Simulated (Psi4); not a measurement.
Geometry relaxation, with input and output: SiO₂ (part 1 of 4)

- system: SiO₂, SMILES O=[Si]=O
- method: PBE/cc-pVTZ, RKS (Psi4 1.11)

The geometry comes from this level: PBE0-D4/def2-TZVP.

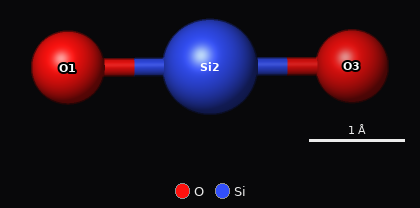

Figure 1. The starting structure (ball-and-stick view, seen on its broad side; atoms are numbered from 1 in the order of the input). Bond lengths as drawn: O–Si 1.51 Å.

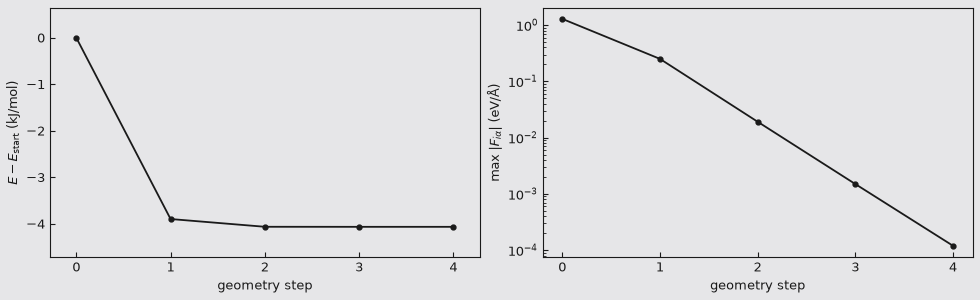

Figure 2. Progress of the relaxation, step by step (steps are counted from 0).

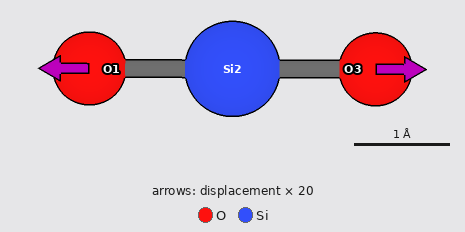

Figure 3. The starting structure with the displacements as pink arrows, magnified 20 times (ball-and-stick view, seen on its broad side). The two geometries are laid on each other by the best rigid fit. The largest moves after the best rigid fit, 0.027 Å, are those of O1 and O3. Si stays in place. Distances before and after: O1–Si2 1.506 → 1.533 Å. The energy falls by 4.07 kJ/mol in 4 geometry steps. The largest force component goes from 1.3 to 0.00012 eV/Å. (Atoms are counted from 1 in the order of the input.)

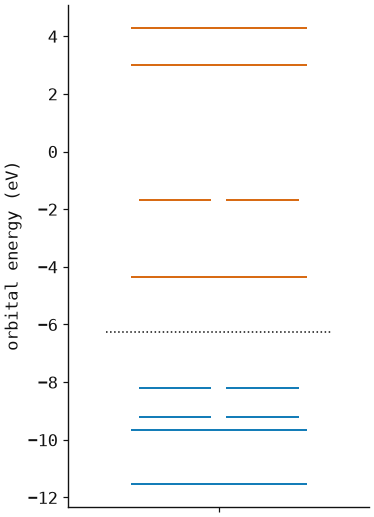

Figure 4. Orbital energies near the frontier; the dotted line parts filled from empty levels, and levels within 0.02 eV of each other stand side by side. Highest filled −8.20 eV, lowest empty −4.35 eV, 3.85 eV apart.

The input that produced these results follows, with the program's output.

### Input file (o2si.in)
```
memory 1600 MB

molecule geom {
  O      1.31851861     2.32360724     0.98031432
  Si    -0.00001890     0.00000000     0.00000000
  O     -1.31851861    -2.32362614    -0.98031432
  units bohr
  symmetry c1
}

set {
  puream true
  scf_type pk
  dft_radial_points 250
  dft_spherical_points 1202
  g_convergence gau_tight
  geom_maxiter 50
}

optimize("pbe/cc-pVTZ")
print_variables()
```

Launched with:
```bash
psi4 o2si.in o2si.out -n 1
```

### The program's output
```
Psi4 1.11 release

gradient() will perform analytic gradient computation.

   => Loading Basis Set <=

    Name: CC-PVTZ
    Role: ORBITAL
    Keyword: BASIS

         ---------------------------------------------------------
                                   SCF
                              RKS Reference
                        1 Threads,   1525 MiB Core
         ---------------------------------------------------------

  ==> Geometry <==

    Molecular point group: c1
    Full point group: C_inf_v

    Geometry (in Bohr), charge = 0, multiplicity = 1:

       Center              X                  Y                   Z               Mass
    ------------   -----------------  -----------------  -----------------  -----------------
         O           -0.000011256917    -0.000000203753     2.845822337489    15.994914619570
         SI          -0.000011256917    -0.000000203753    -0.000000555288    27.976926534650
         O            0.000030946547     0.000000560141    -2.845821366227    15.994914619570

  Running in c1 symmetry.

  Rotational constants: A = ************  B =      0.23236  C =      0.23236 [cm^-1]
  Rotational constants: A = ************  B =   6966.06612  C =   6966.06612 [MHz]
  Nuclear repulsion =   89.956439058073471

  Charge       = 0
  Multiplicity = 1
  Electrons    = 30
  Nalpha       = 15
  Nbeta        = 15

  ==> Algorithm <==

  SCF Algorithm Type is PK.
  DIIS enabled.
  MOM disabled.
  Fractional occupation disabled.
  Guess Type is SAD.
  Energy threshold   = 1.00e-08
  Density threshold  = 1.00e-08
  Integral threshold = 1.00e-12

  ==> Primary Basis <==

  Basis Set: CC-PVTZ
    Blend: CC-PVTZ
    Number of shells: 32
    Number of basis functions: 94
    Number of Cartesian functions: 109
    Spherical Harmonics?: true
    Max angular momentum: 3

  ==> DFT Potential <==

   => LibXC <=

    Version 7.1.2

   => Composite Functional: PBE <=

    PBE GGA Exchange-Correlation Functional

    Deriv               =              1
    GGA                 =           TRUE
    Meta                =          FALSE

    Exchange Hybrid     =          FALSE
    MP2 Hybrid          =          FALSE

   => Exchange Functionals <=

    1.0000     XC_GGA_X_PBE

   => Correlation Functionals <=

    1.0000     XC_GGA_C_PBE

   => LibXC Density Thresholds  <==

    XC_GGA_C_PBE:  1.00E-12
    XC_GGA_X_PBE:  1.00E-15

   => Molecular Quadrature <=

    Radial Scheme          =       TREUTLER
    Pruning Scheme         =           NONE
    Nuclear Scheme         =       TREUTLER

    Blocking Scheme        =         OCTREE
    BS radius alpha        =              1
    Pruning alpha          =              1
    Radial Points          =            250
    Spherical Points       =           1202
    Total Points           =         851216
    Total Blocks           =           5766
    Max Points             =            256
    Max Functions          =             94
    Weights Tolerance      =       1.00E-15

  ==> Integral Setup <==

  Using in-core PK algorithm.
   Calculation information:
      Number of atoms:                   3
      Number of AO shells:              32
      Number of primitives:            112
      Number of atomic orbitals:       109
      Number of basis functions:        94

      Integral cutoff                 1.00e-12
      Number of threads:                 1

  Performing in-core PK
  Using 19940690 doubles for integral storage.
  We computed 133531 shell quartets total.
  Whereas there are 139656 unique shell quartets.

  ==> DiskJK: Disk-Based J/K Matrices <==

    J tasked:                  Yes
    K tasked:                   No
    wK tasked:                  No
    Memory [MiB]:              595
    Schwarz Cutoff:          1E-12

  Cached 25.0% of DFT collocation blocks in 0.459 [GiB].

  Minimum eigenvalue in the overlap matrix is 2.9759498217E-03.
  Reciprocal condition number of the overlap matrix is 7.4879546173E-04.
    Using symmetric orthogonalization.

  ==> Pre-Iterations <==

  SCF Guess: Superposition of Atomic Densities via on-the-fly atomic UHF (no occupation information).

   -------------------------
    Irrep   Nso     Nmo
   -------------------------
     A         94      94
   -------------------------
    Total      94      94
   -------------------------

  ==> Iterations <==

                        Total Energy        Delta E     RMS |[F,P]|

   @RKS iter SAD:  -439.21625615916491   -4.39216e+02   0.00000e+00
   @RKS iter   1:  -439.19196462030339    2.42915e-02   1.27816e-02 DIIS/ADIIS
   @RKS iter   2:  -436.09688543145404    3.09508e+00   2.84670e-02 DIIS/ADIIS
   @RKS iter   3:  -439.70748676119285   -3.61060e+00   2.06837e-03 DIIS/ADIIS
   @RKS iter   4:  -439.71927432485148   -1.17876e-02   1.01007e-03 DIIS/ADIIS
   @RKS iter   5:  -439.72261022958770   -3.33590e-03   3.25664e-04 DIIS/ADIIS
   @RKS iter   6:  -439.72298242395669   -3.72194e-04   7.34637e-05 DIIS
   @RKS iter   7:  -439.72300010770459   -1.76837e-05   1.27616e-05 DIIS
   @RKS iter   8:  -439.72300030455227   -1.96848e-07   9.68131e-06 DIIS
   @RKS iter   9:  -439.72300063259411   -3.28042e-07   1.45558e-06 DIIS
   @RKS iter  10:  -439.72300064019669   -7.60258e-09   4.57474e-08 DIIS
   @RKS iter  11:  -439.72300064020811   -1.14255e-11   2.68380e-09 DIIS
  Energy and wave function converged.

  ==> Post-Iterations <==

   Electrons on quadrature grid:
      Ntotal   =   30.0000000069 ; deviation = 6.883e-09

    Orbital Energies [Eh]
    ---------------------

    Doubly Occupied:

       1A    -65.497269     2A    -18.780386     3A    -18.780383
       4A     -5.130785     5A     -3.544278     6A     -3.544278
       7A     -3.535381     8A     -0.910656     9A     -0.887111
      10A     -0.420021    11A     -0.353117    12A     -0.342237
      13A     -0.342237    14A     -0.303715    15A     -0.303715

    Virtual:

      16A     -0.155018    17A     -0.054329    18A     -0.054329
      19A      0.111978    20A      0.161885    21A      0.162064
      22A      0.162064    23A      0.201014    24A      0.201014
      25A      0.355551    26A      0.355551    27A      0.423723
      28A      0.485713    29A      0.564472    30A      0.622909
      31A      0.622909    32A      0.640700    33A      0.640700
      34A      0.731551    35A      0.835689    36A      0.835689
      37A      0.879906    38A      0.879906    39A      0.925429
      40A      0.925429    41A      0.956806    42A      0.956806
      43A      1.057384    44A      1.114341    45A      1.168564
      46A      1.168564    47A      1.379967    48A      1.455536
      49A      1.455536    50A      1.707564    51A      1.707564
      52A      1.813848    53A      1.915806    54A      1.915806
      55A      1.962090    56A      1.962090    57A      1.989973
      58A      2.240489    59A      2.394709    60A      2.394709
      61A      2.849576    62A      3.094994    63A      3.599457
      64A      3.599457    65A      3.881107    66A      3.881107
      67A      4.537627    68A      4.684904    69A      4.985223
      70A      4.985223    71A      4.996393    72A      4.996393
      73A      5.010897    74A      5.010897    75A      5.094623
      76A      5.094623    77A      5.098846    78A      5.098846
      79A      5.176844    80A      5.176844    81A      5.322829
      82A      5.368531    83A      6.093990    84A      6.093990
      85A      6.198737    86A      6.198737    87A      6.443353
      88A      6.443353    89A      6.617751    90A      6.727569
      91A      6.727569    92A      6.796973    93A      8.700343
      94A     10.352890

    Final Occupation by Irrep:
              A
    DOCC [    15 ]
    NA   [    15 ]
    NB   [    15 ]

  @RKS Final Energy:  -439.72300064020811

   => Energetics <=

    Nuclear Repulsion Energy =             89.9564390580734710
    One-Electron Energy =                -787.1357152060650151
    Two-Electron Energy =                 295.2455187024487486
    DFT Exchange-Correlation Energy =     -37.7892431946653105
    Empirical Dispersion Energy =           0.0000000000000000
    VV10 Nonlocal Energy =                  0.0000000000000000
    Total Energy =                       -439.7230006402081131

Computation Completed

Properties will be evaluated at   0.000000,   0.000000,   0.000000 [a0]

Properties computed using the SCF density matrix

 Multipole Moments:

 ------------------------------------------------------------------------------------
     Multipole            Electronic (a.u.)      Nuclear  (a.u.)        Total (a.u.)
 ------------------------------------------------------------------------------------

 L = 1.  Multiply by 2.5417464519 to convert [e a0] to [Debye]
 Dipole X            :         -0.0000202           -0.0000001           -0.0000203
 Dipole Y            :         -0.0000004           -0.0000000           -0.0000004
 Dipole Z            :         -0.0000011           -0.0000000           -0.0000011
 Magnitude           :                                                    0.0000203

 ------------------------------------------------------------------------------------

	total time  =         41 seconds =       0.68 minutes

         ------------------------------------------------------------
                                   SCF GRAD
         ------------------------------------------------------------

  ==> Geometry <==

    Molecular point group: c1
    Full point group: C_inf_v

    Geometry (in Bohr), charge = 0, multiplicity = 1:

       Center              X                  Y                   Z               Mass
    ------------   -----------------  -----------------  -----------------  -----------------
         O           -0.000011256917    -0.000000203753     2.845822337489    15.994914619570
         SI          -0.000011256917    -0.000000203753    -0.000000555288    27.976926534650
         O            0.000030946547     0.000000560141    -2.845821366227    15.994914619570

  Nuclear repulsion =   89.956439058073471

  ==> Basis Set <==

  Basis Set: CC-PVTZ
    Blend: CC-PVTZ
    Number of shells: 32
    Number of basis functions: 94
    Number of Cartesian functions: 109
    Spherical Harmonics?: true
    Max angular momentum: 3

  ==> DirectJKGrad: Integral-Direct SCF Gradients <==

    Gradient:                    1
    J tasked:                  Yes
    K tasked:                   No
    wK tasked:                  No
    Integrals threads:           1
    Schwarz Cutoff:          1E-12

   => Molecular Quadrature <=

    Radial Scheme          =       TREUTLER
    Pruning Scheme         =           NONE
    Nuclear Scheme         =       TREUTLER

    Blocking Scheme        =         OCTREE
    BS radius alpha        =              1
    Pruning alpha          =              1
    Radial Points          =            250
    Spherical Points       =           1202
    Total Points           =         851216
    Total Blocks           =           5766
    Max Points             =            256
    Max Functions          =             94
    Weights Tolerance      =       1.00E-15

  -Total Gradient:
     Atom            X                  Y                   Z
    ------   -----------------  -----------------  -----------------
       1        0.000000496512     0.000000008987    -0.030744865399
       2       -0.000000536848    -0.000000009717    -0.000001324458
       3        0.000000040551     0.000000000735     0.030746189855

	total time  =         17 seconds =       0.28 minutes

    			-----------------------------------------

    			 OPTKING 3.0: for geometry optimizations

    			        with contributions from

    			-----------------------------------------

	                            ===> Fragment 1 <==

	 Z (Atomic Numbers)          Masses                          Geom
	       8.000000            15.994915         -0.00001126 -0.00000020  2.84582234
	      14.000000            27.976927         -0.00001126 -0.00000020 -0.00000056
	       8.000000            15.994915          0.00003095  0.00000056 -2.84582137

	 - Coordinate -           - BOHR/RAD -       - ANG/DEG -
	 R(1,2)           =         2.845823           1.505945
	 R(2,3)           =         2.845821           1.505944
	 L(1,2,3)         =         3.141578         179.999150
	 l(1,2,3)         =         3.141593         180.000000

	        --- Internal Coordinate Step in ANG or DEG, aJ/ANG or AJ/DEG ---
	-------------------------------------------------------------------------------
	           Coordinate      Previous         Force          Change          New
	           ----------      --------        ------          ------        ------
	               R(1,2)       1.50594        0.25330        0.02169       1.52764
	               R(2,3)       1.50594        0.25331        0.02170       1.52764
	             L(1,2,3)     179.99915        0.00000        0.00032     179.99947
	             l(1,2,3)     180.00000        0.00000        0.00000     180.00000
	-------------------------------------------------------------------------------

	                                 ==> Convergence Check <==

	Measures of convergence in internal coordinates in au.

	Criteria marked as inactive (o), active & met (*), and active & unmet ( ).

	----------------------------------------------------------------------------------------------~
	   Step    Total Energy     Delta E     Max Force     RMS Force      Max Disp      RMS Disp   ~
	----------------------------------------------------------------------------------------------~
	  Convergence Criteria              o    1.50e-05 *    1.00e-05 *    6.00e-05 *    4.00e-05 *~
	----------------------------------------------------------------------------------------------~
	     1    -439.72300064   -4.40e+02 o    3.07e-02      2.17e-02      4.10e-02      2.90e-02    ~
	----------------------------------------------------------------------------------------------

Next Geometry in Ang
	Fragment 1 (Ang)

	    O  -0.0000074886  -0.0000001355   1.5276392169
	   Si  -0.0000032152  -0.0000000582  -0.0000000163
	    O   0.0000151662   0.0000002745  -1.5276389805

    Structure for next step:
    Molecular point group: c1
    Full point group: C_inf_v

    Geometry (in Bohr), charge = 0, multiplicity = 1:

    O           -0.000007112310     0.000000000004     2.886819633695
    SI          -0.000007112310     0.000000000004    -0.000000135577
    O            0.000019552550    -0.000000000011    -2.886819396556

gradient() will perform analytic gradient computation.

  ==> Geometry <==

    Molecular point group: c1
    Full point group: C_inf_v

    Geometry (in Bohr), charge = 0, multiplicity = 1:

       Center              X                  Y                   Z               Mass
    ------------   -----------------  -----------------  -----------------  -----------------
         O           -0.000007112310     0.000000000004     2.886819633695    15.994914619570
         SI          -0.000007112310     0.000000000004    -0.000000135577    27.976926534650
         O            0.000019552550    -0.000000000011    -2.886819396556    15.994914619570

  Running in c1 symmetry.

  Rotational constants: A = ************  B =      0.22581  C =      0.22581 [cm^-1]
  Rotational constants: A = ************  B =   6769.61152  C =   6769.61152 [MHz]
  Nuclear repulsion =   88.678907238077954

  Charge       = 0
  Multiplicity = 1
  Electrons    = 30
  Nalpha       = 15
  Nbeta        = 15

  ==> Algorithm <==

  SCF Algorithm Type is PK.
  DIIS enabled.
  MOM disabled.
  Fractional occupation disabled.
  Guess Type is READ.
  Energy threshold   = 1.00e-08
  Density threshold  = 1.00e-08
  Integral threshold = 1.00e-12

   => Molecular Quadrature <=

    Radial Scheme          =       TREUTLER
    Pruning Scheme         =           NONE
    Nuclear Scheme         =       TREUTLER

    Blocking Scheme        =         OCTREE
    BS radius alpha        =              1
    Pruning alpha          =              1
    Radial Points          =            250
    Spherical Points       =           1202
    Total Points           =         851388
    Total Blocks           =           5764
    Max Points             =            256
    Max Functions          =             94
    Weights Tolerance      =       1.00E-15
```

The Psi4 run behind this (3 atoms in its input) took 4.2 min on one thread of Intel Xeon at 2.7 GHz. The host was shared with other jobs.
